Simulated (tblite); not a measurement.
Geometry relaxation of C4H9Cl3SeSi

C4H9Cl3SeSi (SiCl3(SeBu)), SMILES CCCC[Se][Si](Cl)(Cl)Cl, computed with GFN2-xTB geometry optimisation, gas phase (tblite 0.8.0).

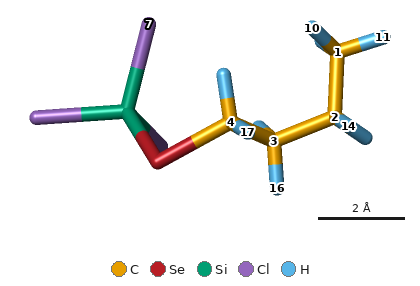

Fig. 1: The starting structure (stick view, seen at a tilt; atoms are numbered from 1 in the order of the input). Bond lengths as drawn: Cl–Si 2.09 to 2.10 Å, C–C 1.53 to 1.54 Å, C–H 1.10 to 1.12 Å, C–Se 1.95 Å and Se–Si 2.29 Å.

**The input**
```
{"job": {"xc": "GFN2-xTB", "basis": "xTB", "kind": "relax"}, "charge": 0, "multiplicity": 1}
C     -2.005300    -0.375900     1.120400
C     -1.750100    -0.795000    -0.331600
C     -0.276400    -0.576900    -0.739400
C      0.057500     0.919200    -0.901300
Se     1.837500     1.149100    -1.659500
Si     3.003600     0.606400     0.229600
Cl     2.077400     1.344200     1.956500
Cl     3.216200    -1.468400     0.378300
Cl     4.925400     1.446200     0.098500
H     -1.926200     0.726300     1.234000
H     -3.050300    -0.665000     1.403500
H     -1.307400    -0.876500     1.815200
H     -1.977500    -1.882500    -0.402500
H     -2.426800    -0.255100    -1.008800
H      0.386000    -1.039000     0.000900
H     -0.125400    -1.074900    -1.708300
H     -0.667600     1.394400    -1.578800
H      0.000500     1.429700     0.081600
```

The first line tells a small driver script what to run in tblite; the rest is the geometry in Å.

Launched with:
```bash
OMP_NUM_THREADS=1 python <driver script> task.json out
```

**The program's output**
```
step      E/eV     max force
  0    -866.73619    1.097
  1    -866.83397    0.811
  2    -866.91224    0.455
  3    -866.92458    0.272
  4    -866.93206    0.167
  5    -866.93472    0.137
  6    -866.93673    0.121
  7    -866.93782    0.132
  8    -866.93931    0.122
  9    -866.94077    0.110
 10    -866.94185    0.096
 11    -866.94234    0.062
 12    -866.94263    0.054
 13    -866.94298    0.069
 14    -866.94341    0.073
 15    -866.94386    0.064
 16    -866.94425    0.052
 17    -866.94456    0.039
 18    -866.94456    0.039
 19    -866.94469    0.036
 20    -866.94496    0.030
 21    -866.94507    0.035
 22    -866.94523    0.027
 23    -866.94532    0.026
 24    -866.94543    0.022
 25    -866.94554    0.026
 26    -866.94566    0.027
 27    -866.94576    0.029
 28    -866.94584    0.019
 29    -866.94591    0.021
 30    -866.94598    0.028
 31    -866.94607    0.029
 32    -866.94617    0.027
 33    -866.94625    0.020
 34    -866.94630    0.018
 35    -866.94636    0.019
 36    -866.94641    0.020
 37    -866.94645    0.014
 38    -866.94647    0.010
 39    -866.94648    0.008
 40    -866.94649    0.010
 41    -866.94650    0.007
 42    -866.94651    0.005
 43    -866.94651    0.005
 44    -866.94652    0.008
 45    -866.94653    0.010
 46    -866.94654    0.007
 47    -866.94655    0.008
 48    -866.94656    0.008
 49    -866.94657    0.012
 50    -866.94659    0.013
 51    -866.94661    0.010
 52    -866.94662    0.012
 53    -866.94664    0.012
 54    -866.94666    0.011
 55    -866.94668    0.012
 56    -866.94671    0.012
 57    -866.94675    0.018
 58    -866.94679    0.021
 59    -866.94683    0.018
 60    -866.94687    0.017
 61    -866.94691    0.016
 62    -866.94696    0.016
 63    -866.94701    0.014
 64    -866.94704    0.013
 65    -866.94706    0.013
 66    -866.94709    0.012
 67    -866.94712    0.015
 68    -866.94716    0.015
 69    -866.94718    0.010
 70    -866.94720    0.009
 71    -866.94722    0.010
 72    -866.94723    0.010
 73    -866.94725    0.010
 74    -866.94725    0.009
 75    -866.94726    0.008
 76    -866.94728    0.010
 77    -866.94729    0.008
 78    -866.94730    0.009
 79    -866.94731    0.008
 80    -866.94732    0.008
 81    -866.94733    0.008
 82    -866.94733    0.010
 83    -866.94734    0.009
 84    -866.94735    0.008
 85    -866.94735    0.008
 86    -866.94736    0.009
 87    -866.94736    0.007
 88    -866.94737    0.004
```

**Trajectory as extended XYZ (Å, eV, eV/Å), 12 frames, from step=0 to step=88**
```
18
Properties=species:S:1:pos:R:3:forces:R:3 step=0 energy=-866.73619
C    -2.0053   -0.3759    1.1204   -0.7090   0.2410   0.2310
C    -1.7501   -0.7950   -0.3316    0.2570  -0.4640   0.3880
C    -0.2764   -0.5769   -0.7394   -0.4930   0.2400  -0.3260
C     0.0575    0.9192   -0.9013   -0.7930  -0.4320   0.6220
Se    1.8375    1.1491   -1.6595    0.3480   0.2250   0.1500
Si    3.0036    0.6064    0.2296    0.5840  -0.0540   0.3840
Cl    2.0774    1.3442    1.9565    0.4000  -0.3690  -0.7110
Cl    3.2162   -1.4684    0.3783   -0.0430   0.8010   0.0690
Cl    4.9254    1.4462    0.0985   -0.9210  -0.4180   0.0850
H    -1.9262    0.7263    1.2340    0.0290  -0.7610   0.0170
H    -3.0503   -0.6650    1.4035    0.9020   0.2590  -0.1490
H    -1.3074   -0.8765    1.8152   -0.3510   0.3270  -0.4140
H    -1.9775   -1.8825   -0.4025    0.1460   0.6170  -0.1110
H    -2.4268   -0.2551   -1.0088    0.2400  -0.1460   0.1750
H     0.3860   -1.0390    0.0009   -0.1430   0.1090  -0.1460
H    -0.1254   -1.0749   -1.7083    0.0920   0.0990   0.2200
H    -0.6676    1.3944   -1.5788    0.2890  -0.1110   0.0790
H     0.0005    1.4297    0.0816    0.1660  -0.1610  -0.5610
18
Properties=species:S:1:pos:R:3:forces:R:3 step=8 energy=-866.93931
C    -2.0214   -0.3726    1.1217    0.0580  -0.0260  -0.0720
C    -1.7489   -0.8056   -0.3165   -0.0030   0.0420   0.0100
C    -0.2970   -0.5757   -0.7446   -0.0380  -0.0470   0.0270
C     0.0320    0.8986   -0.8885   -0.0200  -0.0440  -0.0130
Se    1.8517    1.1843   -1.6190   -0.0120   0.0940  -0.0770
Si    3.0279    0.6034    0.2304    0.0760  -0.0080   0.0330
Cl    2.1145    1.3016    1.8988   -0.0120  -0.0250   0.0340
Cl    3.2198   -1.4072    0.4036    0.0220  -0.0310   0.0470
Cl    4.8698    1.4178    0.1041    0.0160   0.0000  -0.0230
H    -1.9211    0.7037    1.2365   -0.0020  -0.0110  -0.0070
H    -3.0311   -0.6535    1.4084   -0.0140   0.0110   0.0240
H    -1.3223   -0.8584    1.7998   -0.0230   0.0110   0.0000
H    -1.9691   -1.8719   -0.4121    0.0060   0.0440   0.0030
H    -2.4139   -0.2643   -0.9955    0.0140  -0.0440   0.0350
H     0.3691   -1.0330   -0.0083   -0.0250   0.0070  -0.0370
H    -0.1271   -1.0707   -1.7043   -0.0040   0.0110   0.0180
H    -0.6468    1.3858   -1.5896    0.0140  -0.0010  -0.0260
H     0.0050    1.4239    0.0636   -0.0510   0.0170   0.0250
18
Properties=species:S:1:pos:R:3:forces:R:3 step=16 energy=-866.94425
C    -2.0189   -0.3705    1.1207    0.0080  -0.0040  -0.0160
C    -1.7499   -0.8044   -0.3160   -0.0100  -0.0050   0.0020
C    -0.2993   -0.5763   -0.7489   -0.0200  -0.0280  -0.0010
C     0.0270    0.8988   -0.8938   -0.0440  -0.0230   0.0170
Se    1.8507    1.2187   -1.6051    0.0130  -0.0140   0.0230
Si    3.0453    0.6017    0.2345   -0.0240   0.0110  -0.0200
Cl    2.1188    1.2757    1.9060    0.0080   0.0070   0.0400
Cl    3.2355   -1.4083    0.4309    0.0200  -0.0110  -0.0080
Cl    4.8845    1.4175    0.0869   -0.0040  -0.0050  -0.0060
H    -1.9164    0.7060    1.2311    0.0060  -0.0120   0.0160
H    -3.0297   -0.6461    1.4123    0.0010   0.0140  -0.0050
H    -1.3241   -0.8584    1.8010    0.0020   0.0210  -0.0060
H    -1.9699   -1.8699   -0.4093    0.0110  -0.0050   0.0050
H    -2.4215   -0.2704   -0.9921    0.0150   0.0060   0.0010
H     0.3659   -1.0376   -0.0159    0.0070   0.0240  -0.0010
H    -0.1320   -1.0731   -1.7069   -0.0030   0.0080  -0.0230
H    -0.6470    1.3787   -1.6051    0.0150  -0.0030  -0.0270
H    -0.0278    1.4240    0.0579    0.0000   0.0170   0.0100
18
Properties=species:S:1:pos:R:3:forces:R:3 step=24 energy=-866.94543
C    -2.0180   -0.3697    1.1199    0.0120  -0.0010  -0.0130
C    -1.7509   -0.8070   -0.3160    0.0040   0.0100  -0.0040
C    -0.3015   -0.5775   -0.7508   -0.0080  -0.0100   0.0060
C     0.0210    0.8980   -0.8932    0.0080  -0.0030  -0.0160
Se    1.8476    1.2163   -1.5985    0.0190   0.0020   0.0060
Si    3.0412    0.6016    0.2390    0.0060  -0.0030   0.0100
Cl    2.1259    1.2745    1.9187    0.0100  -0.0050   0.0110
Cl    3.2443   -1.4087    0.4292    0.0040  -0.0020  -0.0010
Cl    4.8813    1.4153    0.0827   -0.0060   0.0030  -0.0050
H    -1.9133    0.7058    1.2329    0.0030   0.0120  -0.0130
H    -3.0293   -0.6417    1.4114   -0.0050  -0.0040   0.0090
H    -1.3218   -0.8548    1.8002   -0.0020  -0.0110   0.0060
H    -1.9697   -1.8734   -0.4075    0.0010   0.0190   0.0040
H    -2.4196   -0.2707   -0.9932   -0.0040  -0.0170   0.0070
H     0.3674   -1.0335   -0.0180    0.0000  -0.0060  -0.0120
H    -0.1345   -1.0704   -1.7115    0.0000   0.0030   0.0100
H    -0.6436    1.3760   -1.6141   -0.0190   0.0070  -0.0040
H    -0.0353    1.4263    0.0569   -0.0210   0.0070  -0.0030
18
Properties=species:S:1:pos:R:3:forces:R:3 step=32 energy=-866.94617
C    -2.0156   -0.3673    1.1192    0.0050  -0.0010  -0.0020
C    -1.7516   -0.8075   -0.3159    0.0020  -0.0050  -0.0030
C    -0.3037   -0.5774   -0.7542   -0.0040   0.0020   0.0020
C     0.0158    0.8986   -0.8981    0.0230   0.0070  -0.0130
Se    1.8496    1.2169   -1.5889   -0.0110   0.0060   0.0170
Si    3.0412    0.5984    0.2500    0.0010   0.0010  -0.0040
Cl    2.1396    1.2689    1.9387    0.0060  -0.0180  -0.0120
Cl    3.2526   -1.4128    0.4268   -0.0040   0.0120   0.0070
Cl    4.8768    1.4190    0.0777    0.0020   0.0010   0.0030
H    -1.9082    0.7082    1.2282    0.0020   0.0140   0.0030
H    -3.0264   -0.6367    1.4144   -0.0170   0.0010  -0.0010
H    -1.3213   -0.8541    1.7999    0.0150  -0.0010   0.0050
H    -1.9679   -1.8740   -0.4028   -0.0070  -0.0070  -0.0020
H    -2.4243   -0.2758   -0.9927    0.0040  -0.0090   0.0050
H     0.3685   -1.0333   -0.0240   -0.0080   0.0030  -0.0030
H    -0.1375   -1.0706   -1.7150   -0.0060   0.0060   0.0060
H    -0.6459    1.3740   -1.6238    0.0000  -0.0040  -0.0130
H    -0.0505    1.4317    0.0488   -0.0040  -0.0080   0.0060
18
Properties=species:S:1:pos:R:3:forces:R:3 step=40 energy=-866.94649
C    -2.0139   -0.3656    1.1196    0.0020   0.0010  -0.0030
C    -1.7524   -0.8091   -0.3150    0.0010   0.0000  -0.0040
C    -0.3058   -0.5771   -0.7567    0.0010  -0.0020   0.0000
C     0.0132    0.8990   -0.9017    0.0100   0.0010  -0.0030
Se    1.8497    1.2235   -1.5810   -0.0060   0.0000   0.0000
Si    3.0441    0.5979    0.2529   -0.0020   0.0010   0.0010
Cl    2.1470    1.2573    1.9470   -0.0050  -0.0030   0.0000
Cl    3.2551   -1.4128    0.4296    0.0010   0.0010  -0.0030
Cl    4.8775    1.4225    0.0765    0.0020  -0.0020   0.0030
H    -1.9047    0.7102    1.2265    0.0010   0.0060   0.0000
H    -3.0255   -0.6320    1.4154   -0.0030  -0.0020   0.0050
H    -1.3185   -0.8516    1.8001    0.0010  -0.0010   0.0030
H    -1.9677   -1.8762   -0.3998    0.0010  -0.0010   0.0040
H    -2.4277   -0.2808   -0.9915    0.0010   0.0010   0.0000
H     0.3672   -1.0322   -0.0270    0.0010   0.0000  -0.0020
H    -0.1412   -1.0701   -1.7174    0.0000  -0.0010   0.0010
H    -0.6443    1.3713   -1.6337    0.0000   0.0000   0.0000
H    -0.0609    1.4320    0.0447   -0.0050   0.0010   0.0010
18
Properties=species:S:1:pos:R:3:forces:R:3 step=48 energy=-866.94656
C    -2.0129   -0.3638    1.1199    0.0040  -0.0010  -0.0010
C    -1.7518   -0.8091   -0.3143    0.0010  -0.0010  -0.0030
C    -0.3057   -0.5775   -0.7578    0.0030  -0.0020   0.0030
C     0.0127    0.8988   -0.9027    0.0040   0.0020  -0.0050
Se    1.8490    1.2258   -1.5797   -0.0010   0.0020  -0.0020
Si    3.0433    0.5988    0.2534   -0.0010  -0.0040   0.0020
Cl    2.1428    1.2519    1.9480   -0.0030   0.0010   0.0010
Cl    3.2568   -1.4119    0.4260   -0.0010  -0.0070  -0.0030
Cl    4.8780    1.4210    0.0801    0.0000   0.0040   0.0030
H    -1.9041    0.7122    1.2258   -0.0010   0.0040   0.0000
H    -3.0239   -0.6310    1.4178   -0.0030   0.0010  -0.0020
H    -1.3171   -0.8492    1.8004    0.0070   0.0010   0.0040
H    -1.9665   -1.8765   -0.3965   -0.0020  -0.0020  -0.0020
H    -2.4272   -0.2819   -0.9915   -0.0040  -0.0020   0.0010
H     0.3682   -1.0326   -0.0293    0.0040   0.0000   0.0050
H    -0.1417   -1.0713   -1.7183   -0.0040   0.0040   0.0000
H    -0.6434    1.3705   -1.6361   -0.0060   0.0000  -0.0030
H    -0.0651    1.4322    0.0432    0.0030  -0.0010   0.0010
18
Properties=species:S:1:pos:R:3:forces:R:3 step=56 energy=-866.94671
C    -2.0076   -0.3587    1.1213   -0.0020   0.0010   0.0060
C    -1.7488   -0.8099   -0.3114   -0.0050   0.0000   0.0010
C    -0.3044   -0.5778   -0.7597    0.0010  -0.0020  -0.0010
C     0.0116    0.8985   -0.9072   -0.0070   0.0050   0.0020
Se    1.8484    1.2324   -1.5780    0.0080  -0.0070   0.0000
Si    3.0396    0.5959    0.2555   -0.0100  -0.0030  -0.0060
Cl    2.1273    1.2372    1.9488    0.0060  -0.0070  -0.0030
Cl    3.2596   -1.4160    0.4111   -0.0050   0.0020   0.0020
Cl    4.8742    1.4215    0.0965   -0.0050   0.0070   0.0040
H    -1.9027    0.7181    1.2229    0.0010   0.0030  -0.0050
H    -3.0174   -0.6276    1.4214   -0.0020  -0.0020   0.0040
H    -1.3090   -0.8381    1.8032    0.0050  -0.0030   0.0010
H    -1.9634   -1.8777   -0.3890    0.0060  -0.0040   0.0020
H    -2.4274   -0.2870   -0.9885   -0.0030   0.0060  -0.0050
H     0.3723   -1.0314   -0.0329    0.0030  -0.0050   0.0050
H    -0.1445   -1.0715   -1.7206    0.0060  -0.0060  -0.0050
H    -0.6455    1.3657   -1.6425    0.0000   0.0090  -0.0070
H    -0.0710    1.4327    0.0376    0.0030   0.0050   0.0070
18
Properties=species:S:1:pos:R:3:forces:R:3 step=64 energy=-866.94704
C    -1.9960   -0.3480    1.1246   -0.0040   0.0050   0.0060
C    -1.7431   -0.8115   -0.3054   -0.0040   0.0000   0.0070
C    -0.3020   -0.5770   -0.7634   -0.0020   0.0020  -0.0030
C     0.0081    0.9004   -0.9166   -0.0030  -0.0020   0.0040
Se    1.8468    1.2382   -1.5799    0.0100  -0.0060  -0.0010
Si    3.0274    0.5858    0.2547   -0.0050   0.0010   0.0030
Cl    2.0984    1.1970    1.9497   -0.0070  -0.0070   0.0030
Cl    3.2591   -1.4267    0.3817    0.0010   0.0020   0.0010
Cl    4.8556    1.4318    0.1368    0.0040   0.0030  -0.0080
H    -1.8995    0.7309    1.2123    0.0000  -0.0010   0.0040
H    -3.0019   -0.6212    1.4350    0.0070  -0.0020  -0.0020
H    -1.2889   -0.8139    1.8076    0.0000   0.0010  -0.0080
H    -1.9521   -1.8811   -0.3718   -0.0010  -0.0010  -0.0030
H    -2.4277   -0.2967   -0.9829   -0.0010  -0.0040  -0.0050
H     0.3795   -1.0285   -0.0394    0.0000   0.0120   0.0050
H    -0.1454   -1.0735   -1.7234    0.0000  -0.0020  -0.0060
H    -0.6466    1.3628   -1.6576    0.0020  -0.0030   0.0080
H    -0.0804    1.4375    0.0264    0.0030   0.0030  -0.0060
18
Properties=species:S:1:pos:R:3:forces:R:3 step=72 energy=-866.94723
C    -1.9901   -0.3420    1.1259   -0.0030   0.0010   0.0050
C    -1.7410   -0.8119   -0.3029   -0.0030   0.0010   0.0070
C    -0.3016   -0.5753   -0.7650   -0.0020   0.0040   0.0000
C     0.0074    0.9019   -0.9219   -0.0060   0.0000   0.0030
Se    1.8483    1.2361   -1.5819   -0.0010   0.0030  -0.0010
Si    3.0211    0.5815    0.2566   -0.0050  -0.0050   0.0000
Cl    2.0781    1.1696    1.9522   -0.0030   0.0000   0.0000
Cl    3.2602   -1.4310    0.3682    0.0090  -0.0030   0.0030
Cl    4.8448    1.4387    0.1522    0.0020   0.0010  -0.0020
H    -1.8987    0.7379    1.2094   -0.0020  -0.0070  -0.0030
H    -2.9927   -0.6196    1.4431    0.0070  -0.0010  -0.0040
H    -1.2764   -0.8012    1.8067   -0.0030   0.0020  -0.0040
H    -1.9465   -1.8827   -0.3629    0.0020   0.0020  -0.0010
H    -2.4291   -0.3042   -0.9822    0.0000   0.0030   0.0020
H     0.3823   -1.0218   -0.0402   -0.0020  -0.0020   0.0000
H    -0.1460   -1.0742   -1.7241    0.0030   0.0000   0.0010
H    -0.6469    1.3626   -1.6641    0.0050  -0.0010   0.0000
H    -0.0818    1.4420    0.0194    0.0020  -0.0010  -0.0050
18
Properties=species:S:1:pos:R:3:forces:R:3 step=80 energy=-866.94732
C    -1.9880   -0.3399    1.1270   -0.0020   0.0000   0.0010
C    -1.7404   -0.8112   -0.3014   -0.0010   0.0000   0.0020
C    -0.3017   -0.5738   -0.7652    0.0010   0.0030  -0.0010
C     0.0072    0.9031   -0.9245   -0.0040   0.0010   0.0020
Se    1.8486    1.2365   -1.5825    0.0010  -0.0050   0.0010
Si    3.0174    0.5772    0.2569    0.0020  -0.0020   0.0000
Cl    2.0672    1.1564    1.9518    0.0010  -0.0010  -0.0040
Cl    3.2686   -1.4342    0.3655    0.0020   0.0000   0.0000
Cl    4.8384    1.4414    0.1565    0.0020   0.0030   0.0020
H    -1.9003    0.7405    1.2072   -0.0020  -0.0070   0.0040
H    -2.9888   -0.6209    1.4463    0.0060   0.0020   0.0000
H    -1.2710   -0.7956    1.8065   -0.0050   0.0050   0.0000
H    -1.9438   -1.8824   -0.3599   -0.0030   0.0020  -0.0020
H    -2.4304   -0.3049   -0.9798    0.0010   0.0010  -0.0030
H     0.3820   -1.0195   -0.0397    0.0030   0.0010  -0.0010
H    -0.1456   -1.0740   -1.7235    0.0000  -0.0020  -0.0010
H    -0.6459    1.3627   -1.6683    0.0000  -0.0020   0.0000
H    -0.0823    1.4449    0.0156   -0.0030   0.0000  -0.0010
18
Properties=species:S:1:pos:R:3:forces:R:3 step=88 energy=-866.94737
C    -1.9872   -0.3387    1.1279   -0.0020   0.0000   0.0000
C    -1.7401   -0.8103   -0.3006    0.0000   0.0000   0.0010
C    -0.3017   -0.5729   -0.7651    0.0010   0.0000   0.0000
C     0.0063    0.9038   -0.9259    0.0000   0.0000   0.0000
Se    1.8487    1.2341   -1.5827    0.0020   0.0000  -0.0010
Si    3.0174    0.5738    0.2566    0.0020   0.0020   0.0000
Cl    2.0610    1.1476    1.9496    0.0020  -0.0010   0.0010
Cl    3.2760   -1.4367    0.3636    0.0010   0.0020  -0.0020
Cl    4.8355    1.4451    0.1610   -0.0010   0.0000   0.0020
H    -1.9028    0.7419    1.2076   -0.0010  -0.0020   0.0000
H    -2.9867   -0.6222    1.4490    0.0010   0.0000  -0.0010
H    -1.2682   -0.7910    1.8075   -0.0020   0.0000  -0.0030
H    -1.9439   -1.8815   -0.3595   -0.0010   0.0000   0.0020
H    -2.4299   -0.3043   -0.9794    0.0000   0.0020   0.0020
H     0.3834   -1.0173   -0.0401   -0.0020  -0.0010   0.0030
H    -0.1456   -1.0740   -1.7230   -0.0020  -0.0010  -0.0010
H    -0.6458    1.3620   -1.6714    0.0000  -0.0010   0.0000
H    -0.0851    1.4470    0.0133    0.0010   0.0000  -0.0010
```

**Summary**

| quantity | value |
| --- | --- |
| outcome | converged |
| total energy | −866.9474 eV |
| hardware | 1 CPU thread, shared host |
| wall time | 1.1 s |
| peak memory | 0.19 GiB |

Hardware: one thread of Arm Neoverse V1. The machine was shared with other jobs.
